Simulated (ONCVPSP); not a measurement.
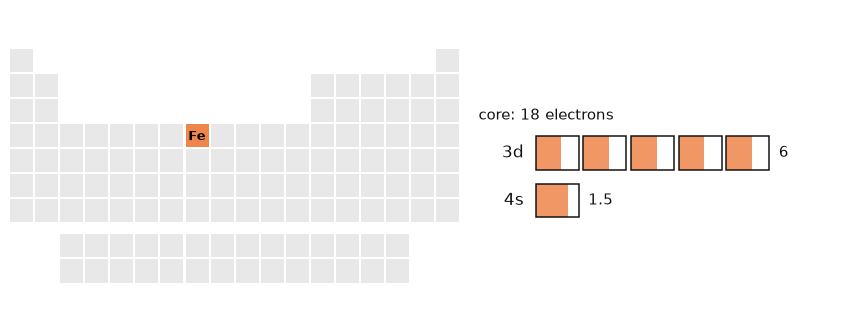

Fig. 1: Left, the place of iron in the periodic table; right, the valence shells of the reference configuration: a box for each of the 2l + 1 orbitals, shaded by the share of the shell that is filled, with the electron count at the right.

**Pseudopotential generation for Fe**

- system: iron (Fe, Z = 26), core [Ar], reference valence 3d6 4s1.5 (an ion of charge +0.5), valence charge 8.
- method: ONCV potential, LDA (Perdew-Zunger), scalar-relativistic, made with ONCVPSP 4.0.1

### Input
```
# ATOM AND REFERENCE CONFIGURATION
# atsym  z   nc   nv     iexc    psfile
  Fe 26.00    5    2        3      upf
#
#   n    l    f
    1    0    2.00
    2    0    2.00
    2    1    6.00
    3    0    2.00
    3    1    6.00
    3    2    6.00
    4    0    1.50
#
# PSEUDOPOTENTIAL AND OPTIMIZATION
# lmax
    3
#
#   l,   rc,      ep,       ncon, nbas, qcut
    0    2.40    0.00    4    8    3.00
    1    1.80    0.20    4    9    4.80
    2    1.20    0.00    5    9   11.90
    3    2.30    0.16    4    8    4.20
#
# LOCAL POTENTIAL
# lloc, lpopt,  rc(5),   dvloc0
    4    4    0.75    0.00
#
# VANDERBILT-KLEINMAN-BYLANDER PROJECTORs
# l, nproj, debl
    0    2    3.10
    1    2    3.70
    2    2    3.90
    3    2    3.30
#
# MODEL CORE CHARGE
# icmod, fcfact, rcfact
    1    0.20    0.00
#
# LOG DERIVATIVE ANALYSIS
# epsh1, epsh2, depsh
   -2.00    5.00    0.02
#
# OUTPUT GRID
# rlmax, drl
    6.00    0.01
#
# TEST CONFIGURATIONS
# ncnf
    4
# nvcnf
#   n    l    f
    2
    3    2    6.00
    4    0    2.00
#
    2
    3    2    6.00
    4    0    1.00
#
    2
    3    2    6.00
    4    0    0.00
#
    3
    3    2    6.00
    4    0    0.00
    4    1    1.00
#
```

Hardware: 1 CPU thread, shared host.

Launched with:
```bash
oncvpsp.x < Fe.dat > Fe.out
```

### The program's output (extracts)
```
ONCVPSP  (Optimized Norm-Conservinng Vanderbilt PSeudopotential)
scalar-relativistic version 4.0.1

#   n    l    f        energy (Ha)
    1    0    2.00    -2.5678302E+02
    2    0    2.00    -3.0206183E+01
    2    1    6.00    -2.5800202E+01
    3    0    2.00    -3.5875092E+00
    3    1    6.00    -2.3534795E+00
    3    2    6.00    -4.3466387E-01
    4    0    1.50    -3.2861582E-01

Reference configufation results
  iterations    28
  all-electron total energy (Ha)   -1.27005321D+03

Begin loop to  construct optimized pseudo wave functions
and semi-local pseudopoentials for all angular momenta

   Wellstate for l =  0  n =  7
     eigenvalue =   2.7714
     asymptotic potential =   3.2714
     half-point radius =  4.6698

Calculating optimized projector #   1

 for l=   0

    Fraction of norm inside rc  0.391739
    Optimizing pswf for qcut=   2.99 a_B^-1,  ecut=   4.48 Ha
    Residual kinetic energy error=  5.73D-04 Ha

    Energy error per electron        Cutoff
         Ha          eV             Ha
         0.01000     0.27211        2.52
         0.00100     0.02721        4.09
         0.00010     0.00272       15.01
         0.00001     0.00027       28.92

Calculating optimized projector #   2

 for l=   0

    Fraction of norm inside rc  0.121032
    Optimizing pswf for qcut=   2.99 a_B^-1,  ecut=   4.48 Ha
    Residual kinetic energy error=  1.06D-01 Ha

    Energy error per electron        Cutoff
         Ha          eV             Ha
         0.01000     0.27211        9.23
         0.00100     0.02721       33.56
         0.00010     0.00272       40.79
         0.00001     0.00027       46.97

   Wellstate for l =  1  n =  5
     eigenvalue =   0.2000
     asymptotic potential =   0.7000
     half-point radius =  8.2606

   Wellstate for l =  1  n =  6
     eigenvalue =   3.9000
     asymptotic potential =   4.4000
     half-point radius =  3.1441

Calculating optimized projector #   1

 for l=   1

    Fraction of norm inside rc  0.056032
    Optimizing pswf for qcut=   4.80 a_B^-1,  ecut=  11.54 Ha
    Residual kinetic energy error=  6.53D-04 Ha

    Energy error per electron        Cutoff
         Ha          eV             Ha
         0.01000     0.27211        1.22
         0.00100     0.02721       10.11
         0.00010     0.00272       71.36
         0.00001     0.00027       87.65

Calculating optimized projector #   2

 for l=   1

    Fraction of norm inside rc  0.123022
    Optimizing pswf for qcut=   4.80 a_B^-1,  ecut=  11.54 Ha
    Residual kinetic energy error=  9.09D-02 Ha

    Energy error per electron        Cutoff
         Ha          eV             Ha
         0.01000     0.27211       26.44
         0.00100     0.02721       98.81
         0.00010     0.00272      113.61
         0.00001     0.00027      162.90

   Wellstate for l =  2  n =  5
     eigenvalue =   3.4653
     asymptotic potential =   3.9653
     half-point radius =  2.5257

Calculating optimized projector #   1

 for l=   2

    Fraction of norm inside rc  0.646580
    Optimizing pswf for qcut=  11.88 a_B^-1,  ecut=  70.62 Ha
    Residual kinetic energy error=  1.98D-04 Ha

    Energy error per electron        Cutoff
         Ha          eV             Ha
         0.01000     0.27211       53.83
         0.00100     0.02721       63.62
         0.00010     0.00272       92.33
         0.00001     0.00027      200.16

Calculating optimized projector #   2

 for l=   2

    Fraction of norm inside rc  0.081320
    Optimizing pswf for qcut=  11.88 a_B^-1,  ecut=  70.62 Ha
    Residual kinetic energy error=  5.59D-04 Ha

    Energy error per electron        Cutoff
         Ha          eV             Ha
         0.01000     0.27211       55.79
         0.00100     0.02721       67.60
         0.00010     0.00272      137.11
         0.00001     0.00027      244.24

   Wellstate for l =  3  n =  4
     eigenvalue =   0.1600
     asymptotic potential =   0.6600
     half-point radius = 11.1775

   Wellstate for l =  3  n =  6
     eigenvalue =   3.4600
     asymptotic potential =   3.9600
     half-point radius =  3.8296

Calculating optimized projector #   1

 for l=   3

    Fraction of norm inside rc  0.003991
    Optimizing pswf for qcut=   4.19 a_B^-1,  ecut=   8.80 Ha
    Residual kinetic energy error=  4.13D-06 Ha

    Energy error per electron        Cutoff
         Ha          eV             Ha
         0.01000     0.27211        0.79
         0.00100     0.02721        1.74
         0.00010     0.00272        4.29
         0.00001     0.00027        7.54

Calculating optimized projector #   2

 for l=   3

    Fraction of norm inside rc  0.218455
    Optimizing pswf for qcut=   4.19 a_B^-1,  ecut=   8.80 Ha
    Residual kinetic energy error=  7.02D-02 Ha

    Energy error per electron        Cutoff
         Ha          eV             Ha
         0.01000     0.27211       14.08
         0.00100     0.02721       53.50
         0.00010     0.00272       63.86
         0.00001     0.00027       75.81

Construct Vanderbilt / Kleinmman-Bylander projectors

B matrix Hermiticity error, ll=   0
   1   2    9.6846E-05

  Orthonormal projector coefficients  1.0895E+01  1.1992E+00

B matrix Hermiticity error, ll=   1
   1   2    1.1518E-04

  Orthonormal projector coefficients -4.9106E+01  3.3919E+00

B matrix Hermiticity error, ll=   2
   1   2   -3.6203E-04

  Orthonormal projector coefficients -9.3013E+00 -2.8109E+00

B matrix Hermiticity error, ll=   3
   1   2   -6.4426E-06

  Orthonormal projector coefficients -3.6224E+01 -2.8563E+00

Model core correction analysis
  based on d2Exc/dn_idn_j

d2excae - all-electron derivatives

   -2.500150D-02   -6.328791D-03
   -6.327935D-03   -1.083825D-02

d2excps - pseudofunction derivatives with no core correction

   -5.085112D-02   -8.061641D-03
   -8.060834D-03   -1.206208D-02

rms 2nd derivative error    1.299717E-02

Polynomial model core charge

d2excps - pseudofunction derivatives with core correction

   -4.109694D-02   -6.685045D-03
   -6.684268D-03   -1.091595D-02

rms 2nd derivative error    8.051753E-03

Pseudoatom total energy  -21.030044

Diagnostic tests using Vanderbilt-Kleinman-Bylander pseudopotentials
  1 or more projectors used as specified by nproj input data

   l    rcore       rmatch      e in        delta e   norm test  slope test

   0   2.4056632   2.4787044  -0.3286158  -0.0000007   1.0000183   1.0000340
   0   2.4056632   2.4787044   2.7713842   0.0000459   1.0001310   1.0001310

   1   1.8052267   1.8600373   0.2000000   0.0000100   1.0004185   1.0004185
run_diag: lschvkbbe ERROR   2   3   1  60  3.90000001E+00  3.46000001E+00
   1   1.8052267   1.8600373   3.9000000  -0.4400000   1.9482746   1.0795749

   2   1.2019020   1.2383944  -0.4346639  -0.0000021   1.0000879   1.0000935
   2   1.2019020   1.2383944   3.4653361   0.0001043   1.0002715   1.0002715

   3   2.3070073   2.3770530   0.1600000   0.0000067   0.9999987   0.9999987
   3   2.3070073   2.3770530   3.4600000   0.0000227   0.9999752   0.9999752

 Testing for bound ghosts
   n   l    E NL Schr. Eq   E Basis Diag.   E Cutoff

       0                       -2.402963     45.06  WARNING - GHOST(-)
   1   0       -0.328617       -0.326681     45.06

       1                      -28.176714    120.28  WARNING - GHOST(-)
       1                       -0.541354    120.28  WARNING - GHOST(-)
   2   1       -0.157126       -0.095930    120.28

   3   2       -0.434666       -0.424481    306.63

       3                      -22.958820     72.16  WARNING - GHOST(-)

 Testing for highly-localized positive-energy ghosts
       l    <radius>/rc     E Basis Diag.   E Cutoff

Test configuration 0

   n   l     f        eae           eps        diff
   1   0  2.0000 -256.78301649
   2   0  2.0000  -30.20618316
   2   1  6.0000  -25.80020192
   3   0  2.0000   -3.58750918
   3   1  6.0000   -2.35347953
   3   2  6.0000   -0.43466387   -0.43466599   -2.12D-06
   4   0  1.5000   -0.32861582   -0.32861650   -6.84D-07

    Total energies and differences
      AE_ref= -1.27005321D+03  AE_tst= -1.27005321D+03  dif=  0.00D+00
      PS_ref= -2.10300443D+01  PS_tst= -2.10300443D+01  dif= -7.11D-15
      PSP excitation error=  7.11D-15

Test configuration 1

   n   l     f        eae           eps        diff
   1   0  2.0000 -256.63121303
   2   0  2.0000  -30.05737953
   2   1  6.0000  -25.65113689
   3   0  2.0000   -3.43648110
   3   1  6.0000   -2.20226127
   3   2  6.0000   -0.28482437   -0.28558978   -7.65D-04
   4   0  2.0000   -0.20171030   -0.20152954    1.81D-04

    Total energies and differences
      AE_ref= -1.27005321D+03  AE_tst= -1.27018536D+03  dif= -1.32D-01
      PS_ref= -2.10300443D+01  PS_tst= -2.11621519D+01  dif= -1.32D-01
      PSP excitation error= -3.88D-05

Test configuration 2

   n   l     f        eae           eps        diff
   1   0  2.0000 -256.94970593
   2   0  2.0000  -30.36898859
   2   1  6.0000  -25.96334547
   3   0  2.0000   -3.75271627
   3   1  6.0000   -2.51883960
   3   2  6.0000   -0.59796951   -0.59710744    8.62D-04
   4   0  1.0000   -0.46429260   -0.46466105   -3.68D-04

    Total energies and differences
      AE_ref= -1.27005321D+03  AE_tst= -1.26985532D+03  dif=  1.98D-01
      PS_ref= -2.10300443D+01  PS_tst= -2.08320437D+01  dif=  1.98D-01
      PSP excitation error= -1.02D-04

Test configuration 3

   n   l     f        eae           eps        diff
   1   0  2.0000 -257.31997791
   2   0  2.0000  -30.72862613
   2   1  6.0000  -26.32390461
   3   0  2.0000   -4.11774178
   3   1  6.0000   -2.88399541
   3   2  6.0000   -0.95667083   -0.95388853    2.78D-03

    Total energies and differences
      AE_ref= -1.27005321D+03  AE_tst= -1.26924924D+03  dif=  8.04D-01
      PS_ref= -2.10300443D+01  PS_tst= -2.02248541D+01  dif=  8.05D-01
      PSP excitation error= -1.21D-03

Test configuration 4

   n   l     f        eae           eps        diff
   1   0  2.0000 -257.00365876
   2   0  2.0000  -30.42018959
   2   1  6.0000  -26.01459933
   3   0  2.0000   -3.80671445
   3   1  6.0000   -2.57276294
   3   2  6.0000   -0.64934649   -0.64421240    5.13D-03
   4   1  1.0000   -0.30573982   -0.30383928    1.90D-03

    Total energies and differences
      AE_ref= -1.27005321D+03  AE_tst= -1.26966665D+03  dif=  3.87D-01
      PS_ref= -2.10300443D+01  PS_tst= -2.06413318D+01  dif=  3.89D-01
      PSP excitation error= -2.15D-03
```

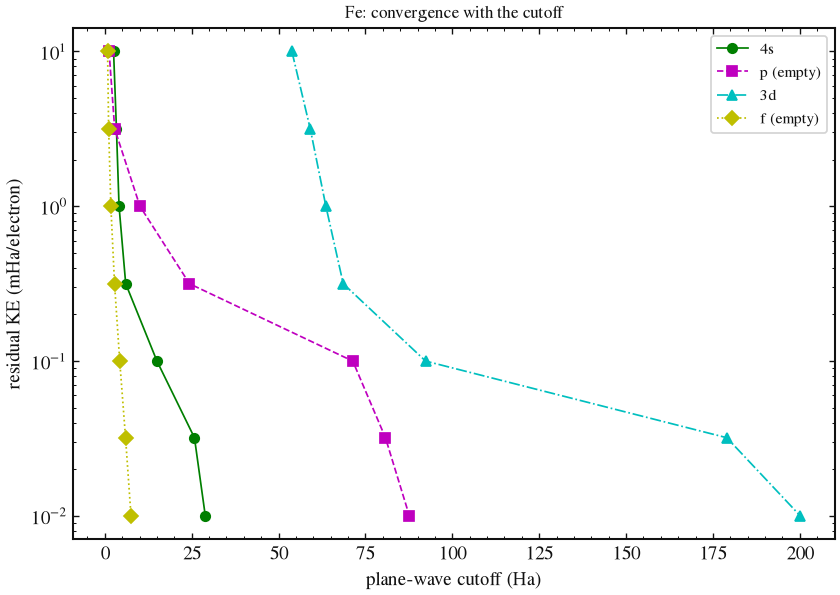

Fig. 2: Residual kinetic energy of the pseudo-waves (the first of each channel, and further valence shells) beyond the plane-wave cutoff, as the generator prints it.

- Cutoffs for 1 mHa per electron: 3d: 64 Ha; p (empty): 10 Ha; 4s: 4.1 Ha; f (empty): 1.7 Ha.
- Cutoffs for the occupied states: 64 Ha for 1 mHa and 92 Ha for 0.1 mHa per electron. The first is set by 3d.
- Hardest wave at 1 mHa per electron: 3d, with rc = 1.20 bohr and qcut = 11.9 1/bohr. The optimisation minimises, but can't always remove, the kinetic energy above qcut²/2 = 70.8 Ha, and a larger rc would as a rule soften the wave at some cost in transferability. The potential isn't sound: its ghost test gives GHOST(-) flagged for s at -65.4 eV, p at -766.7 eV, p at -14.7 eV, f at -624.7 eV; no localised positive-energy state flagged.

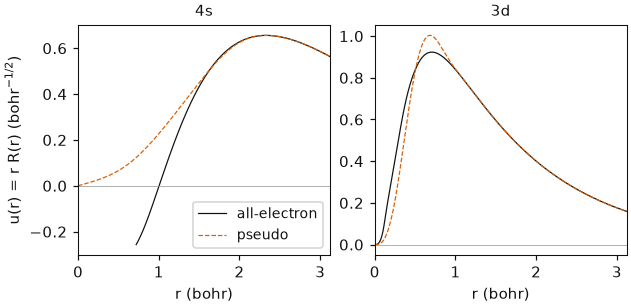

Fig. 3: All-electron valence functions (solid) with their pseudo partners (dashed). The innermost oscillations of some all-electron curves aren't drawn. Reference configuration 3d6 4s1.5.

- Matching radii: 4s at 2.40 bohr; 3d at 1.20 bohr. The curves merge smoothly, so the plot gives these only roughly.
- Nodes of the pseudo-waves: 4s has no node; 3d has no node.

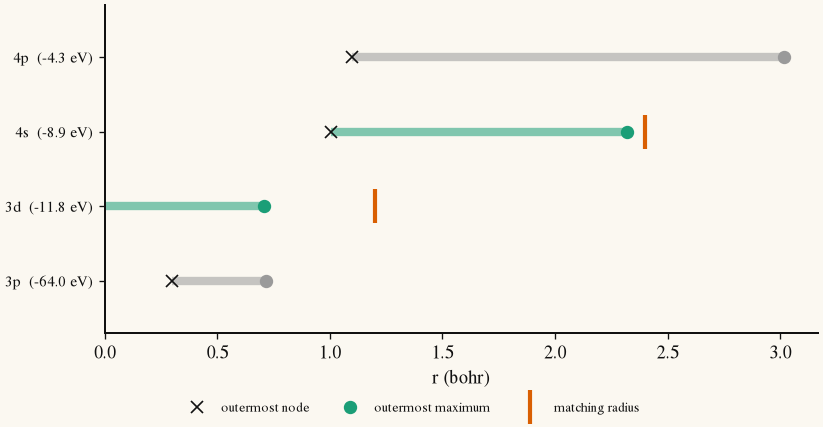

Fig. 4: Outer shells of the all-electron reference atom: each bar runs from the outermost node (or the nucleus) to the outermost maximum of u(r); the tick is the radius chosen for the pseudo-wave. Shells without a tick have no pseudo-wave of their own. Levels, nodes and maxima are from ld1.x, scalar-relativistic.

- Radii against the shells: 3d: 1.20 bohr, outside the maximum; 4s: 2.40 bohr, outside the maximum.

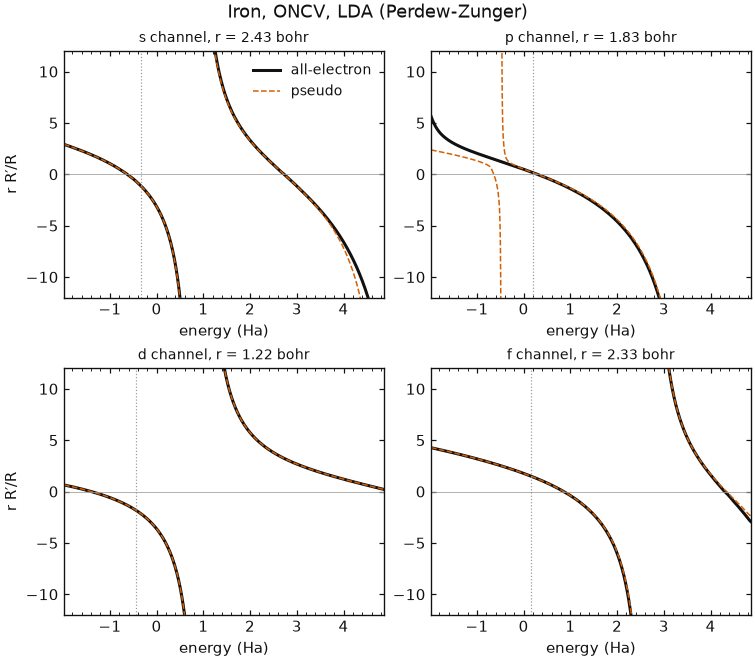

Fig. 5: Logarithmic derivatives r R′/R at the test radius against energy, all-electron atom (solid) and pseudo-atom (dashed). Here R(r) is the radial function. The dotted line marks the reference energy of the channel.

- Poles, where the radial function vanishes at the test radius: s: all-electron at 0.8 Ha, pseudo at 0.8 Ha; p: all-electron at 3.8 Ha, pseudo at -0.5 and 3.8 Ha; d: all-electron at 1.0 Ha, pseudo at 1.0 Ha; f: all-electron at 2.7 Ha, pseudo at 2.7 Ha.
- Zeros of the logarithmic derivative: s: all-electron -0.6 and 2.7 Ha, pseudo -0.6 and 2.7 Ha; p: all-electron 0.3 Ha, pseudo -0.6 and 0.3 Ha; d: all-electron -1.4 Ha, pseudo -1.4 Ha; f: all-electron 0.9 and 4.3 Ha, pseudo 0.9 and 4.3 Ha.

### Results in brief

- outcome: generated, with a ghost state
- cutoffs needed: 64 Ha and 92 Ha (the cutoffs at which the residual kinetic energy of the hardest occupied pseudo-wave falls to 1 and 0.1 mHa per electron)
- ghost test: GHOST(-) flagged for s at -65.4 eV, p at -766.7 eV, p at -14.7 eV, f at -624.7 eV; no localised positive-energy state flagged
- largest excitation error: -59 meV (all-electron minus pseudo) for 3d6 4s0 4p1, out of 4 test configurations
- rms error of d²Exc/dni dnj: 13.00 mHa without and 8.05 mHa with the model core
- range over which the phases arctan(r R′/R) at the test radius agree within 0.05 rad (a looser test near the poles than one of phase shifts): s: over the whole range computed; p: from about -0.2 Ha upwards; d: over the whole range computed; f: up to about 4.1 Ha
- wall time: 3.2 s

### Remarks

The potential has a bound ghost state, so it can't be used as it stands.
